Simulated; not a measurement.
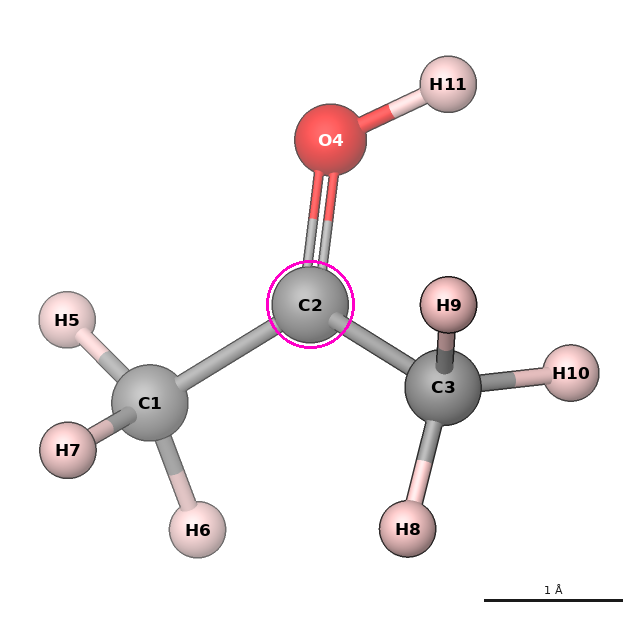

The picture comes from a calculation with the program.

Orthographic view. Depth is shown by fading: the farther an atom, the more it takes the colour of the background. The species has charge +1 and is a spin singlet. Geometry: moved along internal coordinates away from the minimum.

**Name the neighbours of the circled atom.**

The circled atom is C2; it is bonded to C1, C3, O4.

**Of C2 and C3, which is nearer the viewer?**

C3; the bond to C2 points away from the viewer, so it looks shorter than its 1.47 Å.

**Which atom is nearest the viewer?**

H9, 1.7 Å in front of the mean position.

Cost: the PBE-D4/def2-TZVPP run behind this (11 atoms in its input) took 1.5 s (wall time) on 4 threads (processor not recorded). The program was a development build.
